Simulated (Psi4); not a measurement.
# Excited-state calculation, with input and output: N₂H₅ (charge +1)

The run: excited-state calculation of N₂H₅, charge +1, SMILES N[NH3+]. Method and program: TDDFT (PBE)/6-311G**, RKS (Psi4 1.11).

The geometry comes from this level: GFN2-xTB.

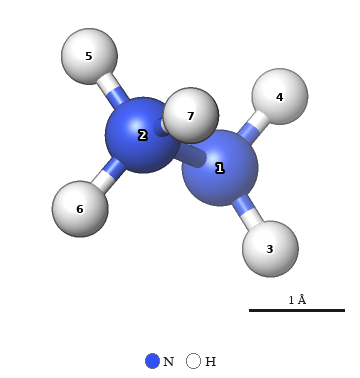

*The structure (ball-and-stick view, seen at a tilt; atoms are numbered from 1 in the order of the input).*

Bond lengths as drawn: H–N 1.02 to 1.04 Å and N–N 1.43 Å.

### Summary

```tsv
quantity	value
outcome	converged
total energy	−112.107595 hartree
basis functions	66
HOMO	−12.46 eV
LUMO	−6.37 eV
lowest excitation	6.16 eV
hardware	1 thread of Intel Xeon (Sapphire Rapids), 16 GiB of memory available, shared host
wall time	31 s
peak memory	0.97 GiB
```

### The input (job.dat)
```python
memory 1.6 GB

molecule {
  1 1
  N     -0.438190    -0.751510     0.037660
  N      0.122150     0.559720    -0.036280
  H     -0.219510    -1.215240     0.914850
  H     -0.152390    -1.337080    -0.741980
  H     -0.205920     0.998530    -0.915880
  H     -0.267800     1.119300     0.743960
  H      1.161650     0.626280    -0.002340
  units angstrom
  symmetry c1
}

set {
  basis 6-311G**
  puream true
  scf_type pk
  dft_radial_points 99
  dft_spherical_points 590
  save_jk true
}

from psi4.driver.procrouting.response.scf_response import tdscf_excitations
result, w = energy('pbe', return_wfn=True)
states = tdscf_excitations(w, states=4, tda=False)
```

Launch command:
```bash
psi4 job.dat job.out -n 1
```

### Log
```
Psi4 1.11 release

   => Loading Basis Set <=

    Name: 6-311G**
    Role: ORBITAL
    Keyword: BASIS

         ---------------------------------------------------------
                                   SCF
                              RKS Reference
                        1 Threads,   1525 MiB Core
         ---------------------------------------------------------

  ==> Geometry <==

    Molecular point group: c1
    Full point group: C1

    Geometry (in Angstrom), charge = 1, multiplicity = 1:

       Center              X                  Y                   Z               Mass
    ------------   -----------------  -----------------  -----------------  -----------------
         N           -0.313905097215    -0.676087449018     0.037117611827    14.003074004430
         N            0.246434902785     0.635142550982    -0.036822388173    14.003074004430
         H           -0.095225097215    -1.139817449018     0.914307611827     1.007825032230
         H           -0.028105097215    -1.261657449018    -0.742522388173     1.007825032230
         H           -0.081635097215     1.073952550982    -0.916422388173     1.007825032230
         H           -0.143515097215     1.194722550982     0.743417611827     1.007825032230
         H            1.285934902785     0.701702550982    -0.002882388173     1.007825032230

  Running in c1 symmetry.

  Rotational constants: A =      3.70985  B =      0.76473  C =      0.73037 [cm^-1]
  Rotational constants: A = 111218.46622  B =  22926.11582  C =  21895.84441 [MHz]
  Nuclear repulsion =   47.739114343363319

  Charge       = 1
  Multiplicity = 1
  Electrons    = 18
  Nalpha       = 9
  Nbeta        = 9

  ==> Algorithm <==

  SCF Algorithm Type is PK.
  DIIS enabled.
  MOM disabled.
  Fractional occupation disabled.
  Guess Type is SAD.
  Energy threshold   = 1.00e-06
  Density threshold  = 1.00e-06
  Integral threshold = 1.00e-12

  ==> Primary Basis <==

  Basis Set: 6-311G**
    Blend: 6-311G**
    Number of shells: 36
    Number of basis functions: 66
    Number of Cartesian functions: 68
    Spherical Harmonics?: true
    Max angular momentum: 2

  ==> DFT Potential <==

   => LibXC <=

    Version 7.1.2

   => Composite Functional: PBE <=

    PBE GGA Exchange-Correlation Functional

    Deriv               =              1
    GGA                 =           TRUE
    Meta                =          FALSE

    Exchange Hybrid     =          FALSE
    MP2 Hybrid          =          FALSE

   => Exchange Functionals <=

    1.0000     XC_GGA_X_PBE

   => Correlation Functionals <=

    1.0000     XC_GGA_C_PBE

   => LibXC Density Thresholds  <==

    XC_GGA_C_PBE:  1.00E-12
    XC_GGA_X_PBE:  1.00E-15

   => Molecular Quadrature <=

    Radial Scheme          =       TREUTLER
    Pruning Scheme         =           NONE
    Nuclear Scheme         =       TREUTLER

    Blocking Scheme        =         OCTREE
    BS radius alpha        =              1
    Pruning alpha          =              1
    Radial Points          =             99
    Spherical Points       =            590
    Total Points           =         390025
    Total Blocks           =           2803
    Max Points             =            256
    Max Functions          =             66
    Weights Tolerance      =       1.00E-15

  ==> Integral Setup <==

  Using in-core PK algorithm.
   Calculation information:
      Number of atoms:                   7
      Number of AO shells:              36
      Number of primitives:             64
      Number of atomic orbitals:        68
      Number of basis functions:        66

      Integral cutoff                 1.00e-12
      Number of threads:                 1

  Performing in-core PK
  Using 4890732 doubles for integral storage.
  We computed 221882 shell quartets total.
  Whereas there are 222111 unique shell quartets.

  ==> DiskJK: Disk-Based J/K Matrices <==

    J tasked:                  Yes
    K tasked:                   No
    wK tasked:                  No
    Memory [MiB]:              451
    Schwarz Cutoff:          1E-12

  Cached 100.0% of DFT collocation blocks in 0.677 [GiB].

  Minimum eigenvalue in the overlap matrix is 5.2954590542E-03.
  Reciprocal condition number of the overlap matrix is 8.5854699167E-04.
    Using symmetric orthogonalization.

  ==> Pre-Iterations <==

  SCF Guess: Superposition of Atomic Densities via on-the-fly atomic UHF (no occupation information).

   -------------------------
    Irrep   Nso     Nmo
   -------------------------
     A         66      66
   -------------------------
    Total      66      66
   -------------------------

  ==> Iterations <==

                        Total Energy        Delta E     RMS |[F,P]|

   @RKS iter SAD:  -112.09257187603522   -1.12093e+02   0.00000e+00
   @RKS iter   1:  -111.90009350424243    1.92478e-01   1.09400e-02 DIIS/ADIIS
   @RKS iter   2:  -111.59271014961332    3.07383e-01   1.61539e-02 DIIS/ADIIS
   @RKS iter   3:  -112.10612671696327   -5.13417e-01   9.16827e-04 DIIS/ADIIS
   @RKS iter   4:  -112.10715136352462   -1.02465e-03   5.21702e-04 DIIS/ADIIS
   @RKS iter   5:  -112.10750508575936   -3.53722e-04   2.32002e-04 DIIS/ADIIS
   @RKS iter   6:  -112.10759437135110   -8.92856e-05   1.38981e-05 DIIS
   @RKS iter   7:  -112.10759477493428   -4.03583e-07   2.87852e-06 DIIS
   @RKS iter   8:  -112.10759479313228   -1.81980e-08   3.69566e-07 DIIS
  Energy and wave function converged.

  ==> Post-Iterations <==

   Electrons on quadrature grid:
      Ntotal   =   17.9999993667 ; deviation = -6.333e-07

    Orbital Energies [Eh]
    ---------------------

    Doubly Occupied:

       1A    -14.366027     2A    -14.239515     3A     -1.200061
       4A     -0.987918     5A     -0.784629     6A     -0.773092
       7A     -0.727341     8A     -0.647660     9A     -0.457966

    Virtual:

      10A     -0.234194    11A     -0.192694    12A     -0.170511
      13A     -0.166392    14A     -0.105374    15A     -0.099464
      16A      0.034902    17A      0.060526    18A      0.131139
      19A      0.135688    20A      0.163841    21A      0.259830
      22A      0.335565    23A      0.338444    24A      0.377105
      25A      0.437248    26A      0.438608    27A      0.610595
      28A      0.747400    29A      0.799556    30A      0.810693
      31A      1.014738    32A      1.126253    33A      1.132201
      34A      1.316656    35A      1.333045    36A      1.358425
      37A      1.385786    38A      1.405845    39A      1.422017
      40A      1.509406    41A      1.589633    42A      1.693715
      43A      1.777678    44A      1.968702    45A      1.972766
      46A      2.000964    47A      2.037837    48A      2.089908
      49A      2.225255    50A      2.267767    51A      2.304983
      52A      2.318150    53A      2.427358    54A      2.493410
      55A      2.624212    56A      2.656050    57A      2.683230
      58A      2.782767    59A      3.341816    60A      3.623951
      61A      4.211057    62A      4.232843    63A      4.377553
      64A      4.796196    65A     34.835077    66A     34.921199

    Final Occupation by Irrep:
              A
    DOCC [     9 ]
    NA   [     9 ]
    NB   [     9 ]

  @RKS Final Energy:  -112.10759479313228

   => Energetics <=

    Nuclear Repulsion Energy =             47.7391143433633189
    One-Electron Energy =                -240.4100180800891735
    Two-Electron Energy =                  95.8427949265455936
    DFT Exchange-Correlation Energy =     -15.2794859829520266
    Empirical Dispersion Energy =           0.0000000000000000
    VV10 Nonlocal Energy =                  0.0000000000000000
    Total Energy =                       -112.1075947931322787

Computation Completed

Properties will be evaluated at   0.000000,   0.000000,   0.000000 [a0]

Properties computed using the SCF density matrix

 Multipole Moments:

 ------------------------------------------------------------------------------------
     Multipole            Electronic (a.u.)      Nuclear  (a.u.)        Total (a.u.)
 ------------------------------------------------------------------------------------

 L = 1.  Multiply by 2.5417464519 to convert [e a0] to [Debye]
 Dipole X            :         -0.0205223            0.8790310            0.8585087
 Dipole Y            :          0.2269105            0.5334479            0.7603584
 Dipole Z            :         -0.0173383           -0.0038463           -0.0211846
 Magnitude           :                                                    1.1470095

 ------------------------------------------------------------------------------------

	total time  =          7 seconds =       0.12 minutes

******************************************************************************************
**********                               WARNING                                **********
**********       The names of excited state variables changed between 1.5       **********
**********     and 1.6. For a quick solution, remove the symmetry specifier     **********
**********   from the variable name. For full details, see 'Notes on Psivars'   **********
**********                        in the documentation.                         **********
******************************************************************************************

         ---------------------------------------------------------
                         TDSCF excitation energies
         ---------------------------------------------------------

  ==> Options <==

     Residual threshold  : 1.0000e-04
     Initial guess       : denominators
     Reference           : RHF
     Solver type         : RPA (Hamiltonian)

  ==> Requested Excitations <==

      4 singlet states with A symmetry

  ==> Seeking the lowest 4 singlet states with A symmetry

                        Generalized Hamiltonian Solver

  ==> Options <==

    Max number of iterations        = 60
    Eigenvector tolerance           = 1.0000e-04
    Max number of expansion vectors = 800

  => Iterations <=
                              Max[D[value]]     Max[|R|]   # vectors
  HamiltonianSolver iter   1:   2.99326e-01  1.76990e-01     16
  HamiltonianSolver iter   2:   5.49307e-03  8.02023e-02     20
  HamiltonianSolver iter   3:   7.00355e-04  2.21569e-02     28
  HamiltonianSolver iter   4:   3.79633e-05  6.42227e-03     36
  HamiltonianSolver iter   5:   2.02006e-06  1.80301e-03     44
  HamiltonianSolver iter   6:   1.24678e-07  3.89462e-04     52
  HamiltonianSolver iter   7:   6.24418e-09  9.59633e-05     56      Converged

******************************************************************************************
**********                               WARNING                                **********
**********  Length-gauge rotatory strengths are **NOT** gauge-origin invariant  **********
******************************************************************************************

                                    Excitation Energy         Total Energy        Oscillator Strength             Rotatory Strength
     #   Sym: GS->ES (Trans)        au              eV              au          au (length)    au (velocity)    au (length)    au (velocity)
    ---- -------------------- --------------- --------------- --------------- --------------- --------------- --------------- ---------------
     1        A->A (1 A)       0.22622         6.15584        -111.88137       0.0046          0.0056          0.0000          0.0000
     2        A->A (1 A)       0.28069         7.63802        -111.82690       0.0157          0.0355          0.0000          0.0001
     3        A->A (1 A)       0.28797         7.83618        -111.81962       0.0023          0.0025         -0.0001         -0.0001
     4        A->A (1 A)       0.29680         8.07646        -111.81079       0.0568          0.0719          0.0000         -0.0000

Contributing excitations and de-excitations
Only contributions with abs(coeff) > 1.00e-01 will be printed:

Excited State    1 (1 A):   0.22622 au   201.41 nm f = 0.0046
  Sums of squares: Xssq =  1.000302e+00; Yssq =  3.015522e-04; Xssq - Yssq =  1.000000e+00
      9a  ->  10a    -0.997189 (99.439%)

Excited State    2 (1 A):   0.28069 au   162.33 nm f = 0.0157
  Sums of squares: Xssq =  1.001835e+00; Yssq =  1.835038e-03; Xssq - Yssq =  1.000000e+00
      9a  ->  11a    -0.987473 (97.510%)
      9a  ->  13a    -0.118107 ( 1.395%)

Excited State    3 (1 A):   0.28797 au   158.22 nm f = 0.0023
  Sums of squares: Xssq =  1.000065e+00; Yssq =  6.464457e-05; Xssq - Yssq =  1.000000e+00
      9a  ->  12a    -0.999717 (99.943%)

Excited State    4 (1 A):   0.29680 au   153.51 nm f = 0.0568
  Sums of squares: Xssq =  1.000774e+00; Yssq =  7.741503e-04; Xssq - Yssq =  1.000000e+00
      9a  ->  11a     0.113323 ( 1.284%)
      9a  ->  13a    -0.990327 (98.075%)

******************************************************************************************
**********                               WARNING                                **********
**********       The names of excited state variables changed between 1.5       **********
**********     and 1.6. For a quick solution, remove the symmetry specifier     **********
**********   from the variable name. For full details, see 'Notes on Psivars'   **********
**********                        in the documentation.                         **********
******************************************************************************************

    Psi4 run time: 0:00:29.84
```

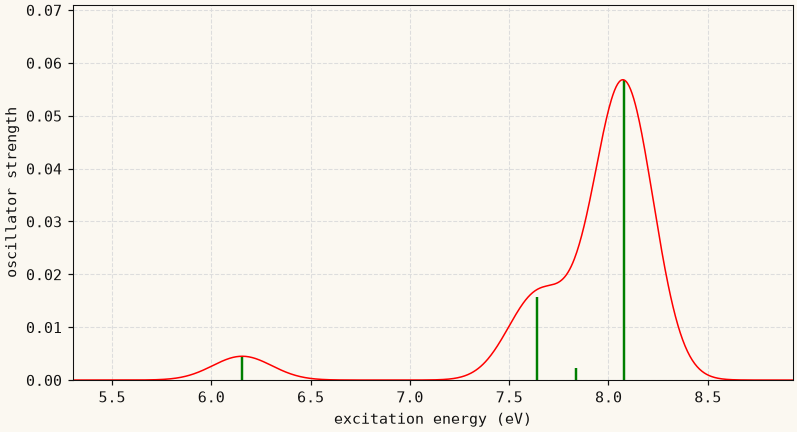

*Computed excitations as sticks (degenerate states added up, dark ones marked on the axis), with a Gaussian envelope of 0.35 eV full width at half maximum, scaled to the tallest.*

Of the 4 states the lowest lies at 6.16 eV (f = 0.005); the strongest line is at 8.08 eV, or 154 nm (f = 0.057).

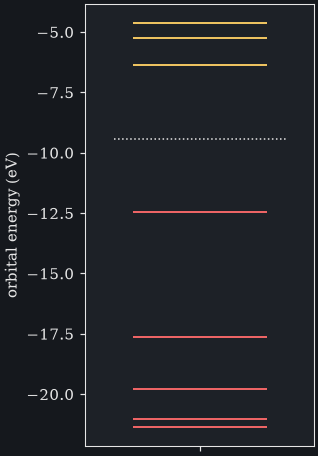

*Orbital energies near the frontier; the dotted line parts filled from empty levels, and levels within 0.02 eV of each other stand side by side.*

Highest filled −12.46 eV, lowest empty −6.37 eV, 6.09 eV apart.
